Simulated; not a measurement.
# Run report: Si$_{4}$H$_{9}$ClO$_{3}$, geometry relaxation (part 2 of 2)

Si$_{4}$H$_{9}$ClO$_{3}$; RKS PBE0-D4/def2-TZVP.

Geometry of the input (Å):
```
Si -0.2894  -0.5389  -0.4327
O  -0.3281  0.8024  -1.3022
Si 0.3278  2.2164  -1.8111
O  -0.3585  -0.2722  1.1463
Si 0.2325  0.3775  2.5316
O  -1.5289  -1.4605  -0.8743
Si -2.3107  -2.8860  -0.6615
Cl 1.4381  -1.5824  -0.8562
H  -0.5784  2.7391  -2.8649
H  1.6703  1.9954  -2.4004
H  0.3947  3.2008  -0.7052
H  0.2982  1.8556  2.4454
H  1.5621  -0.1918  2.8571
H  -0.7239  0.0012  3.6037
H  -3.5726  -2.8281  -1.4364
H  -1.4662  -4.0025  -1.1552
H  -2.6118  -3.0931  0.7777
```

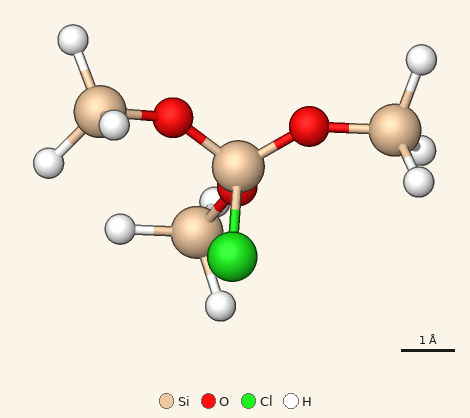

Fig. 1: The geometry at step 55 of the log (ball-and-stick view, seen at an oblique angle).

**What the program printed, continued**
```
relax step  47: F+E_penalty+E_count = -50310.26685646 eV  Δ(F+E_penalty+E_count) = +3.410e-3 eV  max|allowed force component| = 1.810e-1 eV/Å  Δτ_max = 0.0211 Å  (30 SCF iters, rejected (line search))
relax step  48: F+E_penalty+E_count = -50310.27032254 eV  Δ(F+E_penalty+E_count) = -5.617e-5 eV  max|allowed force component| = 4.971e-3 eV/Å  Δτ_max = 0.0106 Å  (31 SCF iters, accepted)
relax step  49: F+E_penalty+E_count = -50310.27044012 eV  Δ(F+E_penalty+E_count) = -1.176e-4 eV  max|allowed force component| = 1.260e-2 eV/Å  Δτ_max = 0.0669 Å  (29 SCF iters, accepted)
relax step  50: F+E_penalty+E_count = -50310.27046128 eV  Δ(F+E_penalty+E_count) = -2.116e-5 eV  max|allowed force component| = 2.747e-2 eV/Å  Δτ_max = 0.0440 Å  (29 SCF iters, accepted)
relax step  51: F+E_penalty+E_count = -50310.27051829 eV  Δ(F+E_penalty+E_count) = -5.702e-5 eV  max|allowed force component| = 1.603e-2 eV/Å  Δτ_max = 0.0033 Å  (24 SCF iters, accepted)
relax step  52: F+E_penalty+E_count = -50310.27061183 eV  Δ(F+E_penalty+E_count) = -9.353e-5 eV  max|allowed force component| = 4.542e-3 eV/Å  Δτ_max = 0.0105 Å  (30 SCF iters, accepted)
relax step  53: F+E_penalty+E_count = -50310.27074943 eV  Δ(F+E_penalty+E_count) = -1.376e-4 eV  max|allowed force component| = 1.271e-2 eV/Å  Δτ_max = 0.0508 Å  (29 SCF iters, accepted)
relax step  54: F+E_penalty+E_count = -50310.26870612 eV  Δ(F+E_penalty+E_count) = +2.043e-3 eV  max|allowed force component| = 1.489e-1 eV/Å  Δτ_max = 0.1711 Å  (28 SCF iters, rejected (line search))
relax step  55: F+E_penalty+E_count = -50310.26973854 eV  Δ(F+E_penalty+E_count) = +1.011e-3 eV  max|allowed force component| = 2.105e-1 eV/Å  Δτ_max = 0.0056 Å  (31 SCF iters, rejected (line search))
the calculation of the forces begins
reference -50309.77779007 eV, -1848.8502325929 hartree; 53, 53 occupied and 279, 279 virtual orbitals, 2189 factors
relax step  56: F+E_penalty+E_count = -50310.27076691 eV  Δ(F+E_penalty+E_count) = -1.748e-5 eV  max|allowed force component| = 3.377e-3 eV/Å  Δτ_max = 0.0027 Å  (23 SCF iters, accepted)
2189 factors; their error is unknown
mean field -50309.77773845 eV, -1848.8502306959 hartree, gradient 1.3e-5 eV, S^2 0.000000; 1 other end points of the search recorded, 0 dependent functions left out
the calculation of the forces begins
reference -50309.77779007 eV, -1848.8502325929 hartree; 53, 53 occupied and 279, 279 virtual orbitals, 2189 factors
Total energy: -50310.27081853 eV, -1848.8683510546 hartree
Atom 0 at    -0.386135    -0.402804    -0.285785 Å, force     0.000890     0.001194     0.002270 eV/Å
Atom 1 at    -0.517366     1.009916    -1.038161 Å, force    -0.001438    -0.001939    -0.000730 eV/Å
Atom 2 at     0.261319     2.147155    -1.931912 Å, force    -0.003319     0.003377     0.000119 eV/Å
Atom 3 at    -0.583161    -0.226423     1.301434 Å, force     0.001084    -0.001323    -0.001750 eV/Å
Atom 4 at     0.106719     0.360198     2.672432 Å, force    -0.002004    -0.000763     0.002276 eV/Å
Atom 5 at    -1.490601    -1.415277    -0.857242 Å, force    -0.000667     0.000519     0.000625 eV/Å
Atom 6 at    -2.123319    -2.928314    -0.770960 Å, force     0.002400    -0.001263    -0.001829 eV/Å
Atom 7 at     1.484638    -1.164665    -0.633682 Å, force     0.000294    -0.000004     0.000203 eV/Å
Atom 8 at    -0.737441     3.174064    -2.309720 Å, force    -0.001656     0.000578    -0.000578 eV/Å
Atom 9 at     0.841589     1.530380    -3.149885 Å, force     0.001466    -0.002119    -0.000762 eV/Å
Atom 10 at     1.340732     2.767885    -1.124117 Å, force     0.003179    -0.001552    -0.000521 eV/Å
Atom 11 at     0.745740     1.672434     2.397415 Å, force     0.000388    -0.000280     0.000384 eV/Å
Atom 12 at     1.127069    -0.596442     3.166191 Å, force     0.001285     0.001113    -0.000193 eV/Å
Atom 13 at    -0.966297     0.522165     3.681078 Å, force    -0.000257     0.000015     0.000362 eV/Å
Atom 14 at    -3.354649    -2.946446    -1.594458 Å, force    -0.000510     0.001032     0.000865 eV/Å
Atom 15 at    -1.144230    -3.909818    -1.299583 Å, force     0.000304     0.000296    -0.000261 eV/Å
Atom 16 at    -2.449557    -3.260980     0.638471 Å, force    -0.001440     0.001118    -0.000479 eV/Å
Dipole moment:    -0.067004     0.065299     0.075215 e Å
```

**Trajectory as extended XYZ (Å, eV, eV/Å), 6 of the 56 frames kept, from step=1 to step=56**
```
17
Properties=species:S:1:pos:R:3:forces:R:3 step=1 energy=-50310.23482
Si   -0.2894   -0.5389   -0.4327    0.1281  -0.6030  -0.2627
O    -0.3281    0.8024   -1.3022    0.1265   0.1814   0.1299
Si    0.3278    2.2164   -1.8111   -0.2388   0.0559  -0.3415
O    -0.3585   -0.2722    1.1463    0.1281   0.2181   0.0581
Si    0.2325    0.3775    2.5316   -0.2625  -0.2078   0.2643
O    -1.5289   -1.4605   -0.8743   -0.0187   0.1093   0.0384
Si   -2.3107   -2.8860   -0.6615   -0.0097  -0.0511  -0.0135
Cl    1.4381   -1.5824   -0.8562   -0.1582   0.2329   0.0992
H    -0.5784    2.7391   -2.8649    0.0429   0.0263   0.0335
H     1.6703    1.9954   -2.4004    0.0449  -0.0433   0.1000
H     0.3947    3.2008   -0.7052    0.0552  -0.0585   0.0999
H     0.2982    1.8556    2.4454    0.0629   0.0303  -0.1114
H     1.5621   -0.1918    2.8571    0.0531   0.0414  -0.1002
H    -0.7239    0.0012    3.6037    0.0456   0.0437  -0.0027
H    -3.5726   -2.8281   -1.4364    0.0015   0.0059   0.0034
H    -1.4662   -4.0025   -1.1552   -0.0023   0.0098   0.0036
H    -2.6118   -3.0931    0.7777    0.0014   0.0089   0.0017
17
Properties=species:S:1:pos:R:3:forces:R:3 step=12 energy=-50310.26594
Si   -0.3719   -0.5043   -0.3946   -0.0246   0.0141   0.0350
O    -0.4584    0.8570   -1.2425    0.0150   0.0013   0.0143
Si    0.3144    2.1942   -1.7984   -0.0077  -0.0154   0.0019
O    -0.5139   -0.2223    1.1861    0.0273   0.0068  -0.0415
Si    0.2210    0.3945    2.5195   -0.0084  -0.0076  -0.0029
O    -1.5470   -1.4827   -0.8743   -0.0054  -0.0156  -0.0021
Si   -2.2884   -2.9374   -0.6996    0.0186   0.0243  -0.0016
Cl    1.4440   -1.3840   -0.7351   -0.0016  -0.0014   0.0012
H    -0.5577    2.8324   -2.8111   -0.0040   0.0023  -0.0049
H     1.6125    1.8129   -2.4082   -0.0049   0.0019   0.0031
H     0.5499    3.1339   -0.6728    0.0038  -0.0040  -0.0021
H     0.4486    1.8507    2.3376    0.0046  -0.0016  -0.0043
H     1.5201   -0.2870    2.7433   -0.0034   0.0019  -0.0018
H    -0.6788    0.1671    3.6737   -0.0066  -0.0032   0.0058
H    -3.5435   -2.8981   -1.4855   -0.0022  -0.0008   0.0010
H    -1.4033   -4.0132   -1.2094    0.0025  -0.0031  -0.0021
H    -2.5926   -3.1808    0.7327   -0.0031   0.0002   0.0012
17
Properties=species:S:1:pos:R:3:forces:R:3 step=23 energy=-50310.26851
Si   -0.3820   -0.4414   -0.3586   -0.0036   0.0221   0.0072
O    -0.4826    0.9430   -1.1641    0.0094  -0.0007  -0.0097
Si    0.2866    2.1981   -1.8892    0.0073  -0.0011   0.0064
O    -0.5403   -0.1999    1.2250   -0.0045  -0.0152  -0.0135
Si    0.1819    0.3287    2.6011    0.0049   0.0077   0.0092
O    -1.5362   -1.4284   -0.8745   -0.0028  -0.0154   0.0101
Si   -2.2196   -2.9129   -0.7064    0.0074   0.0121  -0.0065
Cl    1.4498   -1.2867   -0.7078    0.0022   0.0011  -0.0004
H    -0.6885    2.8738   -2.7775    0.0055  -0.0028   0.0044
H     1.4400    1.7003   -2.6801   -0.0151   0.0042   0.0074
H     0.7668    3.1482   -0.8531   -0.0059  -0.0110  -0.0118
H     0.6398    1.7307    2.4217   -0.0021  -0.0110   0.0036
H     1.3443   -0.5357    2.9247   -0.0102   0.0066   0.0002
H    -0.8228    0.2605    3.6887    0.0107   0.0011  -0.0076
H    -3.4733   -2.9205   -1.4957    0.0011   0.0000   0.0019
H    -1.2908   -3.9514   -1.2170   -0.0021   0.0018  -0.0003
H    -2.5179   -3.1734    0.7243   -0.0022   0.0003  -0.0004
17
Properties=species:S:1:pos:R:3:forces:R:3 step=34 energy=-50310.26953 accepted=F
Si   -0.3907   -0.4159   -0.3063    0.0096  -0.0055   0.0063
O    -0.5155    0.9718   -1.1030    0.0012   0.0141  -0.0030
Si    0.2574    2.1723   -1.9133    0.0303   0.0304  -0.0132
O    -0.5764   -0.1918    1.2765    0.0015   0.0031   0.0009
Si    0.1491    0.3545    2.6455    0.0042   0.0051   0.0014
O    -1.5090   -1.4309   -0.8427   -0.0116  -0.0110  -0.0094
Si   -2.1583   -2.9361   -0.7552    0.0046   0.0051   0.0038
Cl    1.4708   -1.2062   -0.6388   -0.0022   0.0006  -0.0001
H    -0.7823    3.0486   -2.5092    0.0427  -0.0296   0.0183
H     1.1164    1.5959   -2.9814   -0.0385   0.0264   0.0424
H     1.0971    2.9556   -0.9666   -0.0380  -0.0343  -0.0440
H     0.8230    1.6516    2.3788   -0.0054  -0.0079   0.0029
H     1.1488   -0.6373    3.1126   -0.0053   0.0045  -0.0002
H    -0.9060    0.5343    3.6705    0.0064  -0.0014  -0.0048
H    -3.4002   -2.9364   -1.5631    0.0010  -0.0004  -0.0002
H    -1.1973   -3.9270   -1.2994   -0.0007   0.0007  -0.0001
H    -2.4720   -3.2702    0.6568    0.0003   0.0002  -0.0011
17
Properties=species:S:1:pos:R:3:forces:R:3 step=45 energy=-50310.27027
Si   -0.3994   -0.4060   -0.2970    0.0001   0.0002   0.0008
O    -0.5295    0.9880   -1.0831   -0.0009   0.0007   0.0030
Si    0.2602    2.1603   -1.9192   -0.0002  -0.0001   0.0012
O    -0.5906   -0.1940    1.2868    0.0030  -0.0005  -0.0004
Si    0.1306    0.3618    2.6546   -0.0024   0.0039  -0.0017
O    -1.5097   -1.4249   -0.8438   -0.0031  -0.0002  -0.0033
Si   -2.1393   -2.9390   -0.7629    0.0071  -0.0010   0.0032
Cl    1.4682   -1.1820   -0.6309   -0.0001  -0.0005  -0.0001
H    -0.7570    3.1223   -2.4038   -0.0002  -0.0001  -0.0010
H     0.9869    1.5654   -3.0676   -0.0005   0.0003  -0.0003
H     1.2223    2.8524   -1.0252    0.0013  -0.0011  -0.0007
H     0.8056    1.6563    2.3817    0.0010  -0.0003  -0.0005
H     1.1275   -0.6273    3.1323   -0.0010   0.0000   0.0005
H    -0.9275    0.5501    3.6743    0.0000  -0.0028   0.0011
H    -3.3752   -2.9547   -1.5797    0.0000   0.0000   0.0014
H    -1.1610   -3.9159   -1.3013   -0.0004   0.0000  -0.0027
H    -2.4568   -3.2800    0.6465   -0.0037   0.0016  -0.0002
17
Properties=species:S:1:pos:R:3:forces:R:3 step=56 energy=-50310.27077
Si   -0.3861   -0.4028   -0.2858    0.0009   0.0012   0.0023
O    -0.5174    1.0099   -1.0382   -0.0014  -0.0019  -0.0007
Si    0.2613    2.1472   -1.9319   -0.0033   0.0034   0.0001
O    -0.5832   -0.2264    1.3014    0.0011  -0.0013  -0.0018
Si    0.1067    0.3602    2.6724   -0.0020  -0.0008   0.0023
O    -1.4906   -1.4153   -0.8572   -0.0007   0.0005   0.0006
Si   -2.1233   -2.9283   -0.7710    0.0024  -0.0013  -0.0018
Cl    1.4846   -1.1647   -0.6337    0.0003   0.0000   0.0002
H    -0.7374    3.1741   -2.3097   -0.0017   0.0006  -0.0006
H     0.8416    1.5304   -3.1499    0.0015  -0.0021  -0.0008
H     1.3407    2.7679   -1.1241    0.0032  -0.0016  -0.0005
H     0.7457    1.6724    2.3974    0.0004  -0.0003   0.0004
H     1.1271   -0.5964    3.1662    0.0013   0.0011  -0.0002
H    -0.9663    0.5222    3.6811   -0.0003   0.0000   0.0004
H    -3.3546   -2.9464   -1.5945   -0.0005   0.0010   0.0009
H    -1.1442   -3.9098   -1.2996    0.0003   0.0003  -0.0003
H    -2.4496   -3.2610    0.6385   -0.0014   0.0011  -0.0005
```

**Results in brief**

| quantity | value |
| --- | --- |
| outcome | converged |
| total energy | −50310.2708 eV |
| mean-field energy | −50309.7778 eV |
| dispersion energy | −0.4930 eV |
| SCF solution under orbital rotations | stable |
| largest force (length of the vector) at the end | 0.005 eV/Å |
| dipole moment | 0.58 D |
| hardware | 4 CPU threads and a GPU, shared host |
| wall time | 3.9 min (CPU time 3.9 min) |
| peak memory | 1.3 GiB |

Hardware used: one NVIDIA H100 GPU, with 4 threads of AMD EPYC 7R13. The machine and GPU were shared with other jobs. The program was a development build.
